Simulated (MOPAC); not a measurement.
# Run report: C2H6OSi, geometry relaxation (part 1 of 3)

C2H6OSi, computed with PM7, closed shell, dispersion built in (MOPAC 23.2.5).

The geometry comes from this level: GFN2-xTB.

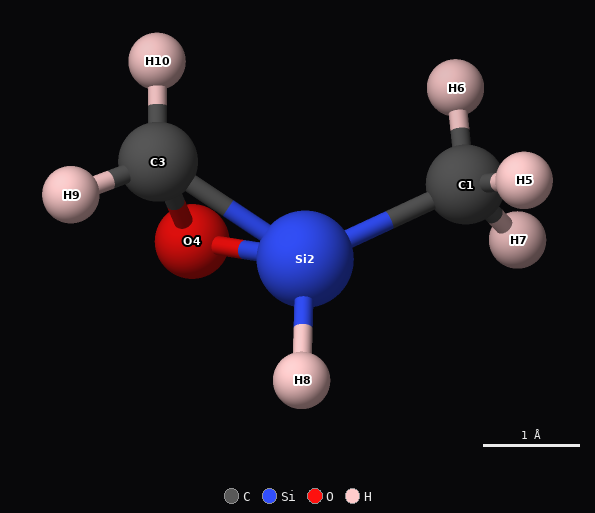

*The starting structure (ball-and-stick view, seen at a tilt; atoms are numbered from 1 in the order of the input).*

Bond lengths as drawn: C–H 1.08 to 1.09 Å, C–O 1.47 Å, C–Si 1.85 to 1.89 Å, H–Si 1.45 Å and O–Si 1.64 Å.

**The input (run.mop)**
```
CYCLES=200 GNORM=0.2 PM7 AUX(PRECISION=6) T=10M THREADS=1
C2H6OSi

C     -1.061580 +1     1.189700 +1    -0.063560 +1
Si     0.238290 +1    -0.061070 +1    -0.612420 +1
C      1.091540 +1    -1.149080 +1     0.610410 +1
O     -0.013590 +1    -1.640600 +1    -0.230720 +1
H     -0.684920 +1     2.205460 +1    -0.132750 +1
H     -1.373000 +1     1.013870 +1     0.962810 +1
H     -1.945620 +1     1.123770 +1    -0.691820 +1
H      0.905280 +1     0.148030 +1    -1.883610 +1
H      2.014420 +1    -1.662060 +1     0.383120 +1
H      0.829200 +1    -1.168020 +1     1.658540 +1
```

Run on 1 thread of Arm Neoverse N1, 54 GiB of memory available, shared host.

Launch command:
```bash
mopac run.mop
```

**The program's output**
```
MOPAC v23.2.5
PM7 CALCULATION RESULTS

 *  PM7        - The PM7 Hamiltonian to be used
 *  THREADS=1  - MULTI-THREADING NOT USED
 *  CYCLES=    - DO A MAXIMUM OF 200 STEPS
 *  GNORM      - EXIT WHEN GRADIENT NORM DROPS BELOW 0.200
 *  AUX        - OUTPUT AUXILIARY INFORMATION
CYCLES=200 GNORM=0.2 PM7 AUX(PRECISION=6) T=10M THREADS=1
 C2H6OSi

   ATOM   CHEMICAL          X               Y               Z
  NUMBER   SYMBOL      (ANGSTROMS)     (ANGSTROMS)     (ANGSTROMS)

     1       C         -1.06158000  *   1.18970000  *  -0.06356000  *
     2      Si          0.23829000  *  -0.06107000  *  -0.61242000  *
     3       C          1.09154000  *  -1.14908000  *   0.61041000  *
     4       O         -0.01359000  *  -1.64060000  *  -0.23072000  *
     5       H         -0.68492000  *   2.20546000  *  -0.13275000  *
     6       H         -1.37300000  *   1.01387000  *   0.96281000  *
     7       H         -1.94562000  *   1.12377000  *  -0.69182000  *
     8       H          0.90528000  *   0.14803000  *  -1.88361000  *
     9       H          2.01442000  *  -1.66206000  *   0.38312000  *
    10       H          0.82920000  *  -1.16802000  *   1.65854000  *

          CARTESIAN COORDINATES

    NO.       ATOM           X           Y           Z

     1         C         -1.0616      1.1897     -0.0636
     2        Si          0.2383     -0.0611     -0.6124
     3         C          1.0915     -1.1491      0.6104
     4         O         -0.0136     -1.6406     -0.2307
     5         H         -0.6849      2.2055     -0.1328
     6         H         -1.3730      1.0139      0.9628
     7         H         -1.9456      1.1238     -0.6918
     8         H          0.9053      0.1480     -1.8836
     9         H          2.0144     -1.6621      0.3831
    10         H          0.8292     -1.1680      1.6585

           Empirical Formula: C2 H6 O Si  =    10 atoms

      MOLECULAR POINT GROUP   :   C1

      RHF CALCULATION, NO. OF DOUBLY OCCUPIED LEVELS = 12

          Geometry optimization using EF

          DIAGONAL MATRIX USED AS START HESSIAN
```

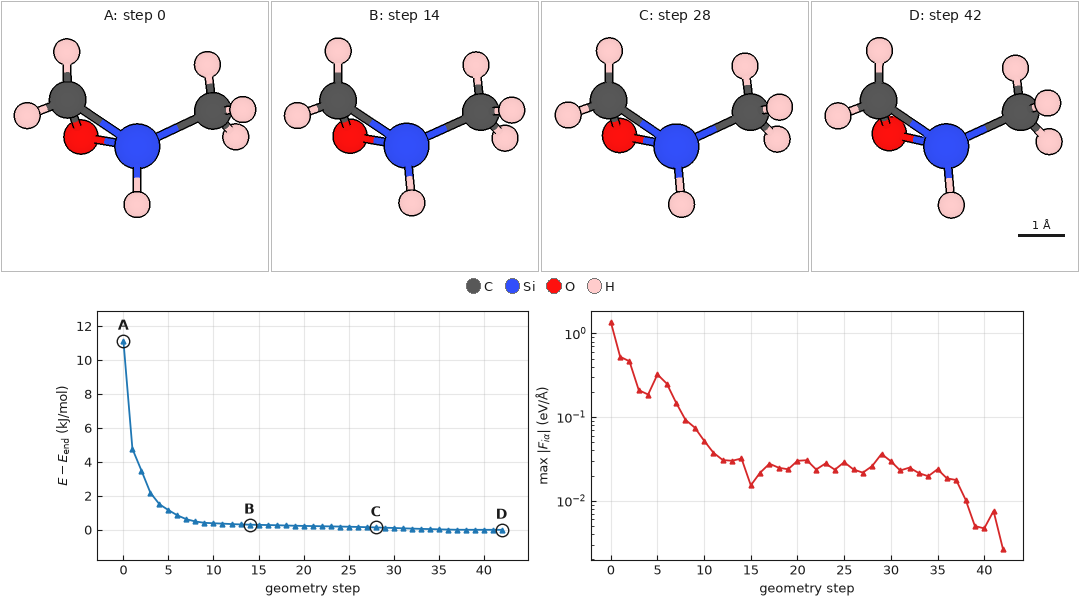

*Frames of the relaxation (ball-and-stick view, seen at a tilt) above the curves, on which the letters mark them (steps are counted from 0).*

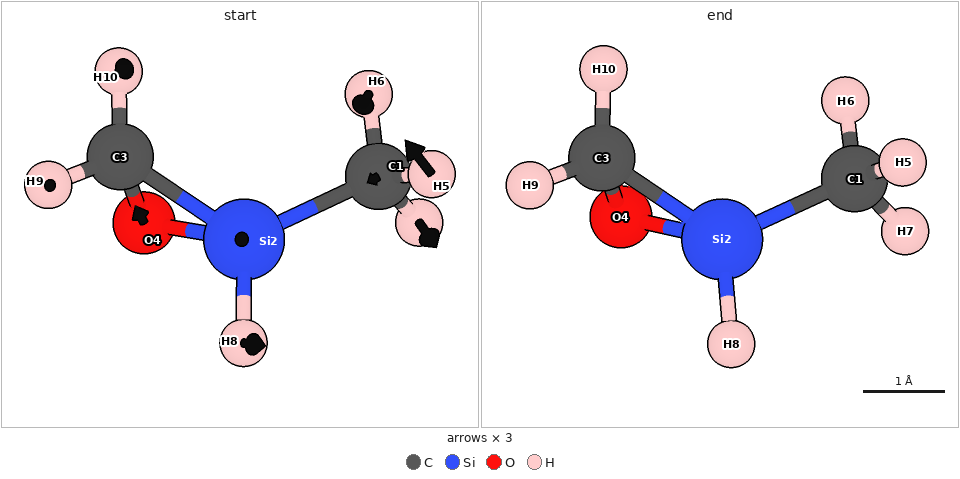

*Before (left) and after (right) the relaxation, at one scale (ball-and-stick view, seen at a tilt). The black arrows give the displacements, magnified 3 times.*

Over 42 geometry steps the energy falls by 11.1 kJ/mol. The largest force component goes from 1.4 to 0.0027 eV/Å. The largest moves after the best rigid fit, 0.19 Å, are those of H5 and H7. Largest moves by element: H 0.19 Å, O 0.09 Å, Si 0.06 Å, C 0.06 Å. Distances before and after: C1–Si2 1.886 → 1.835 Å, Si2–C3 1.846 → 1.805 Å, C3–O4 1.473 → 1.439 Å, C3–H10 1.081 → 1.103 Å. Among the angles that change: C1–Si2–H8 118.5° → 112.5°, O4–Si2–H8 114.3° → 119.2°, C3–Si2–H8 116.9° → 121.3°. (Atoms are counted from 1 in the order of the input.)

```
 CYCLE:     1 TIME:   0.004 TIME LEFT: 10.00M  GRAD.:    64.739 HEAT: -51.01116
 CYCLE:     2 TIME:   0.012 TIME LEFT: 10.00M  GRAD.:    28.311 HEAT: -52.53349
 CYCLE:     3 TIME:   0.004 TIME LEFT: 10.00M  GRAD.:    19.952 HEAT: -52.83868
 CYCLE:     4 TIME:   0.004 TIME LEFT: 10.00M  GRAD.:    10.519 HEAT: -53.15273
 CYCLE:     5 TIME:   0.004 TIME LEFT: 10.00M  GRAD.:    10.650 HEAT: -53.31333
 CYCLE:     6 TIME:   0.000 TIME LEFT: 10.00M  GRAD.:    14.008 HEAT: -53.39626
 CYCLE:     7 TIME:   0.004 TIME LEFT: 10.00M  GRAD.:    10.918 HEAT: -53.47005
 CYCLE:     8 TIME:   0.008 TIME LEFT: 10.00M  GRAD.:     6.593 HEAT: -53.52477
 CYCLE:     9 TIME:   0.000 TIME LEFT: 10.00M  GRAD.:     4.757 HEAT: -53.55620
 CYCLE:    10 TIME:   0.004 TIME LEFT: 10.00M  GRAD.:     3.483 HEAT: -53.57498
 CYCLE:    11 TIME:   0.004 TIME LEFT: 10.00M  GRAD.:     2.638 HEAT: -53.58103
 CYCLE:    12 TIME:   0.004 TIME LEFT: 10.00M  GRAD.:     1.679 HEAT: -53.58611
 CYCLE:    13 TIME:   0.000 TIME LEFT: 10.00M  GRAD.:     1.641 HEAT: -53.59258
 CYCLE:    14 TIME:   0.004 TIME LEFT: 10.00M  GRAD.:     1.752 HEAT: -53.59738
 CYCLE:    15 TIME:   0.004 TIME LEFT: 10.00M  GRAD.:     1.234 HEAT: -53.60106
 CYCLE:    16 TIME:   0.004 TIME LEFT: 10.00M  GRAD.:     0.993 HEAT: -53.60378
 CYCLE:    17 TIME:   0.000 TIME LEFT: 10.00M  GRAD.:     1.084 HEAT: -53.60602
 CYCLE:    18 TIME:   0.004 TIME LEFT: 10.00M  GRAD.:     1.214 HEAT: -53.60884
 CYCLE:    19 TIME:   0.004 TIME LEFT: 10.00M  GRAD.:     1.177 HEAT: -53.61236
 CYCLE:    20 TIME:   0.004 TIME LEFT: 10.00M  GRAD.:     1.260 HEAT: -53.61592
 CYCLE:    21 TIME:   0.000 TIME LEFT: 10.00M  GRAD.:     1.226 HEAT: -53.61857
 CYCLE:    22 TIME:   0.004 TIME LEFT: 10.00M  GRAD.:     1.114 HEAT: -53.62081
 CYCLE:    23 TIME:   0.004 TIME LEFT: 10.00M  GRAD.:     1.061 HEAT: -53.62292
 CYCLE:    24 TIME:   0.004 TIME LEFT: 10.00M  GRAD.:     1.090 HEAT: -53.62526
 CYCLE:    25 TIME:   0.000 TIME LEFT: 10.00M  GRAD.:     1.147 HEAT: -53.62759
 CYCLE:    26 TIME:   0.004 TIME LEFT: 10.00M  GRAD.:     1.124 HEAT: -53.62997
 CYCLE:    27 TIME:   0.004 TIME LEFT: 10.00M  GRAD.:     1.092 HEAT: -53.63286
 CYCLE:    28 TIME:   0.004 TIME LEFT: 10.00M  GRAD.:     1.208 HEAT: -53.63630
 CYCLE:    29 TIME:   0.004 TIME LEFT: 10.00M  GRAD.:     1.285 HEAT: -53.63972
 CYCLE:    30 TIME:   0.004 TIME LEFT: 10.00M  GRAD.:     1.622 HEAT: -53.64380
 CYCLE:    31 TIME:   0.000 TIME LEFT: 10.00M  GRAD.:     1.406 HEAT: -53.64704
 CYCLE:    32 TIME:   0.004 TIME LEFT: 10.00M  GRAD.:     1.454 HEAT: -53.65219
 CYCLE:    33 TIME:   0.004 TIME LEFT: 10.00M  GRAD.:     1.289 HEAT: -53.65603
 CYCLE:    34 TIME:   0.004 TIME LEFT: 10.00M  GRAD.:     1.383 HEAT: -53.65991
 CYCLE:    35 TIME:   0.004 TIME LEFT: 10.00M  GRAD.:     1.110 HEAT: -53.66286
 CYCLE:    36 TIME:   0.000 TIME LEFT: 10.00M  GRAD.:     1.419 HEAT: -53.66664
 CYCLE:    37 TIME:   0.004 TIME LEFT: 10.00M  GRAD.:     0.965 HEAT: -53.66971
 CYCLE:    38 TIME:   0.004 TIME LEFT: 10.00M  GRAD.:     0.686 HEAT: -53.67225
 CYCLE:    39 TIME:   0.004 TIME LEFT: 10.00M  GRAD.:     0.413 HEAT: -53.67287
 CYCLE:    40 TIME:   0.004 TIME LEFT: 10.00M  GRAD.:     0.272 HEAT: -53.67310
 CYCLE:    41 TIME:   0.000 TIME LEFT: 10.00M  GRAD.:     0.237 HEAT: -53.67322
 CYCLE:    42 TIME:   0.004 TIME LEFT: 10.00M  GRAD.:     0.374 HEAT: -53.67339
 CYCLE:    43 TIME:   0.004 TIME LEFT: 10.00M  GRAD.:     0.143 HEAT: -53.67360

     GRADIENT =  0.14310 IS LESS THAN CUTOFF =  0.20000

 -------------------------------------------------------------------------------
 CYCLES=200 GNORM=0.2 PM7 AUX(PRECISION=6) T=10M THREADS=1
 C2H6OSi

     GEOMETRY OPTIMISED USING EIGENVECTOR FOLLOWING (EF).
     SCF FIELD WAS ACHIEVED

                              PM7 CALCULATION

          FINAL HEAT OF FORMATION =        -53.67360 KCAL/MOL =    -224.57034 KJ/MOL

          COSMO AREA              =        113.05 SQUARE ANGSTROMS
          COSMO VOLUME            =        101.72 CUBIC ANGSTROMS

          GRADIENT NORM           =          0.14310          =       0.04525 PER ATOM
          IONIZATION POTENTIAL    =         10.401263 EV
          HOMO LUMO ENERGIES (EV) =        -10.401  0.082
          NO. OF FILLED LEVELS    =         12
          MOLECULAR WEIGHT        =         74.1543         POINT GROUP:  C1

          MOLECULAR DIMENSIONS (Angstroms)

            Atom       Atom       Distance
            H     9    H     7     4.98464
            H    10    H     8     3.41397
            H     5    O     4     2.88520

          SCF CALCULATIONS        =         48

          WALL-CLOCK TIME         =      0.156 SECONDS
          COMPUTATION TIME        =      0.156 SECONDS

   ATOM   CHEMICAL          X               Y               Z
  NUMBER   SYMBOL      (ANGSTROMS)     (ANGSTROMS)     (ANGSTROMS)

     1       C         -1.02223546  *   1.16554872  *  -0.08033743  *
     2      Si          0.21456258  *  -0.08286157  *  -0.61003109  *
     3       C          1.07727797  *  -1.12760331  *   0.58204493  *
     4       O         -0.01595571  *  -1.66404201  *  -0.18550822  *
     5       H         -0.58926141  *   2.17549356  *   0.05250062  *
     6       H         -1.48638365  *   0.87965475  *   0.88552410  *
     7       H         -1.84855489  *   1.27125333  *  -0.81165691  *
     8       H          0.79645921  *   0.22513376  *  -1.89909841  *
     9       H          2.04741864  *  -1.60580576  *   0.36754702  *
    10       H          0.87377225  *  -1.06701602  *   1.66456499  *

                             CARTESIAN COORDINATES

   1    C       -1.022235460     1.165548717    -0.080337433
   2   Si        0.214562581    -0.082861574    -0.610031086
   3    C        1.077277969    -1.127603309     0.582044932
   4    O       -0.015955710    -1.664042012    -0.185508219
   5    H       -0.589261414     2.175493556     0.052500618
   6    H       -1.486383649     0.879654747     0.885524101
   7    H       -1.848554888     1.271253326    -0.811656913
   8    H        0.796459207     0.225133757    -1.899098412
   9    H        2.047418644    -1.605805759     0.367547024
  10    H        0.873772252    -1.067016023     1.664564987

           Empirical Formula: C2 H6 O Si  =    10 atoms

      MOLECULAR POINT GROUP   :   C1

                  EIGENVALUES
 -31.31749 -25.30002 -23.42371 -16.24100 -15.76556 -15.14473 -14.36504 -14.03397
 -13.22053 -12.21774 -10.85890 -10.40126   0.08157   1.65872   2.36189   3.21924
   5.34430   5.54739   5.56949   5.60503   6.77471   7.27457  21.91577  22.23032
  22.80467  23.35297  23.50617

              NET ATOMIC CHARGES AND DIPOLE CONTRIBUTIONS

  ATOM NO.   TYPE          CHARGE      No. of ELECS.   s-Pop       p-Pop       d-Pop
    1          C          -0.577005        4.5770     1.04001     3.53699
    2         Si           0.175390        3.8246     0.78816     2.78180     0.25465
    3          C          -0.126248        4.1262     1.08794     3.03830
    4          O          -0.373686        6.3737     1.84733     4.52636
    5          H           0.170745        0.8293     0.82925
    6          H           0.172705        0.8273     0.82729
    7          H           0.173511        0.8265     0.82649
    8          H           0.076510        0.9235     0.92349
    9          H           0.154555        0.8454     0.84544
   10          H           0.153523        0.8465     0.84648
 DIPOLE           X         Y         Z       TOTAL
 POINT-CHG.     1.589     2.048     0.592     2.659
 HYBRID        -1.002    -0.492     0.331     1.165
 SUM            0.587     1.556     0.924     1.902

          ATOMIC ORBITAL ELECTRON POPULATIONS

     Atom    s        px        py        pz      x^2-y^2     xz        z^2       yz        xy
    1  C   1.04001   1.18031   1.17809   1.17859
    2 Si   0.78816   0.99818   0.72980   1.05381   0.05698   0.03772   0.04787   0.05206   0.06002
    3  C   1.08794   0.96071   1.04527   1.03232
    4  O   1.84733   1.51404   1.38694   1.62538
    5  H   0.82925
    6  H   0.82729
    7  H   0.82649
    8  H   0.92349
    9  H   0.84544
   10  H   0.84648

 *                    *
 * JOB ENDED NORMALLY *
 *                    *

 TOTAL JOB TIME:             0.16 SECONDS

 == MOPAC DONE ==
```

**Trajectory as extended XYZ (Å, eV, eV/Å), 43 frames, from step=0 to step=42**
```
10
Properties=species:S:1:pos:R:3:forces:R:3 step=0 energy=-2.21205
C    -1.0616    1.1897   -0.0636    1.0553  -0.7834  -0.5480
Si    0.2383   -0.0611   -0.6124   -0.0006  -0.1373   0.7460
C     1.0915   -1.1491    0.6104   -1.3743   0.1074  -1.2877
O    -0.0136   -1.6406   -0.2307    0.3904   0.0929   0.4313
H    -0.6849    2.2055   -0.1328    0.1194   0.4988   0.0079
H    -1.3730    1.0139    0.9628   -0.1121  -0.1155   0.4329
H    -1.9456    1.1238   -0.6918   -0.4358  -0.0144  -0.2741
H     0.9053    0.1480   -1.8836   -0.1532   0.2723   0.0524
H     2.0144   -1.6621    0.3831    0.5219  -0.0818  -0.0348
H     0.8292   -1.1680    1.6585   -0.0110   0.1609   0.4740
10
Properties=species:S:1:pos:R:3:forces:R:3 step=1 energy=-2.27807
C    -1.0494    1.1767   -0.0756    0.5272  -0.2247   0.0216
Si    0.2380   -0.0604   -0.5950    0.0137   0.3678  -0.2020
C     1.0740   -1.1453    0.5815   -0.1821  -0.1638   0.4669
O    -0.0080   -1.6372   -0.2222   -0.3163  -0.4670  -0.0394
H    -0.6839    2.2144   -0.1322    0.0348   0.1101  -0.0176
H    -1.3749    1.0118    0.9726    0.0415  -0.0670  -0.0642
H    -1.9514    1.1236   -0.6981   -0.1696  -0.0460  -0.1570
H     0.9034    0.1537   -1.8821   -0.2471   0.2202   0.2710
H     2.0211   -1.6627    0.3825    0.1933   0.0908  -0.0559
H     0.8289   -1.1649    1.6692    0.1048   0.1796  -0.2234
10
Properties=species:S:1:pos:R:3:forces:R:3 step=2 energy=-2.29130
C    -1.0368    1.1661   -0.0742   -0.0262   0.2707  -0.1269
Si    0.2363   -0.0494   -0.6013    0.0354  -0.4638   0.2749
C     1.0667   -1.1454    0.5880   -0.0229  -0.2627  -0.1502
O    -0.0101   -1.6474   -0.2188   -0.0913   0.1203  -0.0520
H    -0.6834    2.2205   -0.1328   -0.0166  -0.1468   0.0082
H    -1.3744    1.0094    0.9743    0.0972  -0.0877  -0.1245
H    -1.9570    1.1218   -0.7037    0.1692  -0.0569   0.0673
H     0.8974    0.1615   -1.8722   -0.1041   0.2494   0.0006
H     2.0275   -1.6594    0.3772   -0.0630   0.2143   0.0148
H     0.8319   -1.1580    1.6619    0.0223   0.1631   0.0878
```
